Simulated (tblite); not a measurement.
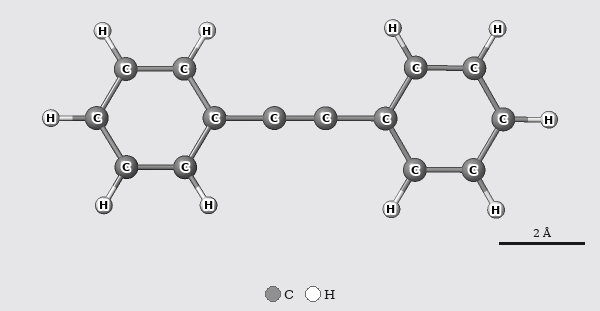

**Figure 1.** The structure as given in the input (ball-and-stick view, seen on its broad side). Bond lengths as drawn: C–C 1.21 to 1.41 Å and C–H 1.08 Å.

## Frequency calculation of C₁₄H₁₀

C₁₄H₁₀ (Tolan), SMILES C(#Cc1ccccc1)c1ccccc1, computed with GFN2-xTB harmonic vibrations, gas phase (tblite 0.8.0).

**Input file**
```
{"job": {"kind": "ir", "xc": "GFN2-xTB", "basis": "xTB"}, "charge": 0, "multiplicity": 1}
C     -0.603891     0.010251    -0.148230
C      0.603126    -0.021279    -0.181259
C      2.013503    -0.055016    -0.224146
C      2.689759    -1.276585    -0.226181
C      4.069688    -1.301830    -0.270916
C      4.789435    -0.118094    -0.311595
C      4.123118     1.097385    -0.309179
C      2.743256     1.134703    -0.266959
C     -2.014391     0.048991    -0.111463
C     -2.694939     1.207179    -0.492875
C     -4.075144     1.239505    -0.459608
C     -4.790408     0.126539    -0.046353
C     -4.119770    -1.024417     0.336455
C     -2.739880    -1.069350     0.304184
H      2.123452    -2.196013    -0.194914
H      4.589014    -2.249068    -0.274656
H      5.868597    -0.142273    -0.344933
H      4.683637     2.020438    -0.343003
H      2.217720     2.078858    -0.261623
H     -2.131425     2.071633    -0.813455
H     -4.598149     2.136479    -0.758041
H     -5.869670     0.156040    -0.022644
H     -4.677567    -1.890779     0.661384
H     -2.210807    -1.963531     0.601030
```

The first line tells a small driver script what to run in tblite; the rest is the geometry in Å.

Machine: 2 CPU threads, shared host.

Launched with:
```bash
OMP_NUM_THREADS=2 python <driver script> task.json out
```

**Log**
```
mode    cm-1     km/mol
  1      15.3      0.00
  2      43.1      0.09
  3      47.7      0.21
  4     123.1      0.00
  5     125.3      0.00
  6     258.4      0.00
  7     270.1      0.06
  8     333.0      0.01
  9     366.1      0.06
 10     366.5      0.00
 11     452.0      0.00
 12     460.3      0.17
 13     487.5      0.02
 14     501.4      3.20
 15     512.3      5.06
 16     591.6      0.00
 17     592.5      0.00
 18     655.0      0.07
 19     658.4      4.45
 20     694.8      0.00
 21     748.0      1.37
 22     756.2     47.92
 23     856.5      0.01
 24     871.4      0.00
 25     871.7      0.03
 26     896.2      0.02
 27     897.0      0.81
 28     926.5      0.02
 29     926.8      0.01
 30     931.0      0.00
 31     931.0      0.02
 32     978.6      0.00
 33     996.6      1.38
 34    1079.9      0.00
 35    1080.1      0.01
 36    1115.4      0.01
 37    1118.2      0.33
 38    1162.9      0.00
 39    1182.3      0.01
 40    1182.4      0.00
 41    1191.9      0.19
 42    1201.2      0.00
 43    1274.0      0.00
 44    1277.9      0.02
 45    1317.3      0.00
 46    1319.0      0.03
 47    1334.6      0.64
 48    1426.4      0.00
 49    1430.5      0.02
 50    1459.9      0.00
 51    1494.5      2.31
 52    1571.4      0.00
 53    1573.9      0.09
 54    1590.3      0.00
 55    1598.9     12.01
 56    2322.8      0.00
 57    3072.7     14.38
 58    3072.9      0.12
 59    3074.4      2.19
 60    3075.4      4.15
 61    3082.7     45.01
 62    3083.5     15.67
 63    3086.4     65.50
 64    3087.6    135.10
 65    3093.6    117.81
 66    3094.3      7.46
```

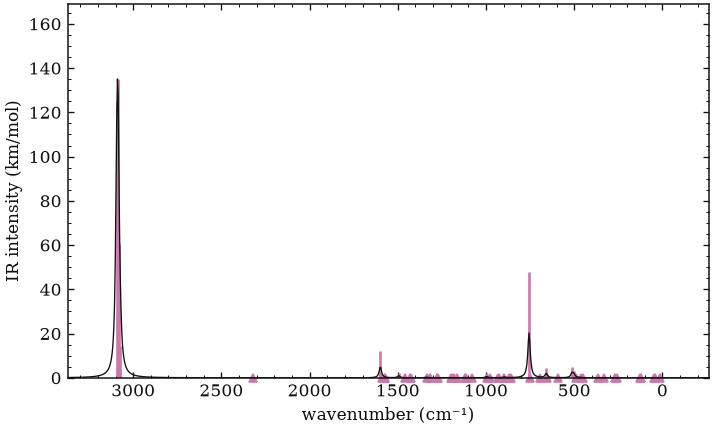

**Figure 2.** Harmonic infrared spectrum, unscaled: sticks (degenerate modes added up, dark ones marked on the axis) with a Lorentzian envelope of 16 cm⁻¹ full width, scaled to the tallest stick. 66 modes from 15 to 3094 cm⁻¹, none imaginary. The strongest line is at 3088 cm⁻¹ (135 km/mol).

**Key numbers**

| quantity | value |
| --- | --- |
| outcome | converged |
| total energy | −952.1550 eV |
| zero-point energy | 116.1830 kcal/mol |
| wall time | 2.3 s (CPU time 4.6 s) |
| peak memory | 0.18 GiB |

Hardware used: 2 threads of Intel Xeon Platinum 8259CL. The machine was shared with other jobs.
